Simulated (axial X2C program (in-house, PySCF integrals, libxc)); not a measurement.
**RaSi⁻: relativistic diatomic calculation**

System: RaSi⁻, single determinant with Ω = 3/2.
Method: PBE0, two-component X2C with atomic mean-field Coulomb and Gaunt terms, Ra dyall-acv3z, Si dyall-av3z (cores contracted) (axial X2C program (in-house, PySCF integrals, libxc)).

## The input
```
{"zs": [88, 14], "q": -1, "bas": ["dyall-acv3z", "dyall-av3z"], "levels": ["PBE0", "HF", "BP86"], "cc": true, "r0": 3.17, "thr": -2.0, "nmax": 90, "npts": 10, "nst": 2, "ntry": 6}
```

The line is the task of a batch: nuclear charges, charge, bases, the levels to run, a first guess of the distance and further settings. This report covers PBE0 with spin-orbit coupling. The log is that of the reference distance 3.291 Å, started from orbitals converged before.

Launched within a batch (the task file carries these settings):
```bash
python <driver script> task.json out
```

## The program's output
```
two-component X2C + atomic mean field  PBE0
basis functions 257  fitting functions 1349  grid points 5088
iter        total energy     max residual
   1     -25289.264813333     4.72e-05
   2     -25289.264813335     5.11e-06
converged
one-electron -34795.04471887  Coulomb 9802.54445711  exact exchange -115.38732653  xc functional -353.41910665  nuclear repulsion 198.09976416  atomic mean-field constant -26.05788256
```

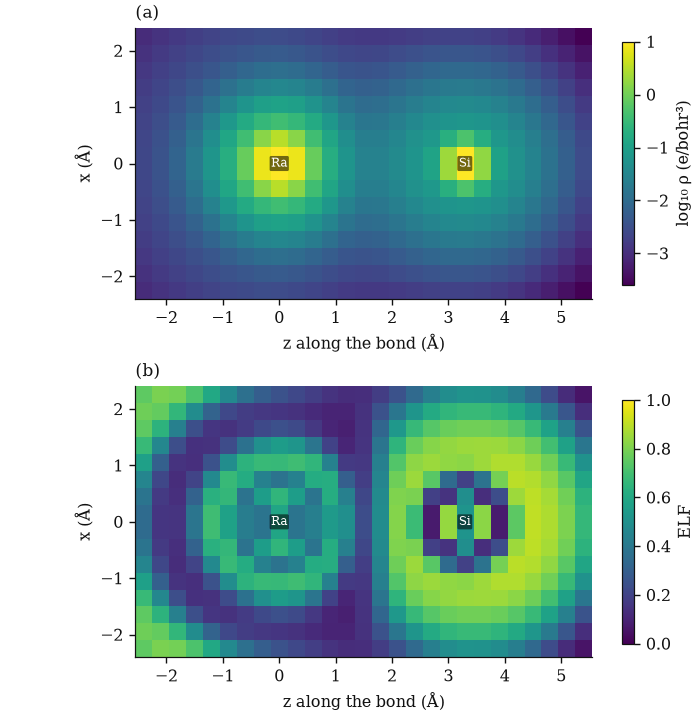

(a) electron density on a logarithmic scale; (b) electron localisation function, in a plane that holds the axis, at 3.29 Å, on points 0.3 Å apart (one half computed, the other mirrored); the structure near the nuclei is finer than these points.

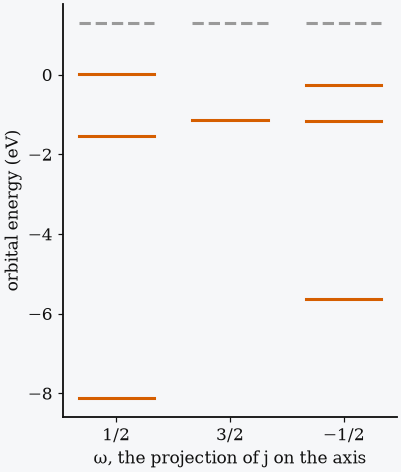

Orbital energies near the frontier at 3.29 Å, filled (solid) and empty (dashed). The highest filled spinor (1/2; 60 % Ra s, 12 % Ra p) lies at 0.01 eV, the lowest empty one (1/2; 96 % Ra p, 3 % Ra s) at 1.29 eV. A filled level above zero is held only by the finite basis .

## Outcome

- outcome: not converged in a step after the SCF shown
- hardware: 1 thread of Arm Neoverse V1, 24 GiB of memory available, shared host
- wall time: 14 s
- peak memory: 1.1 GiB

## Diagnosis

The SCF whose log is shown converged, but a later step did not. The run therefore gave no full result.
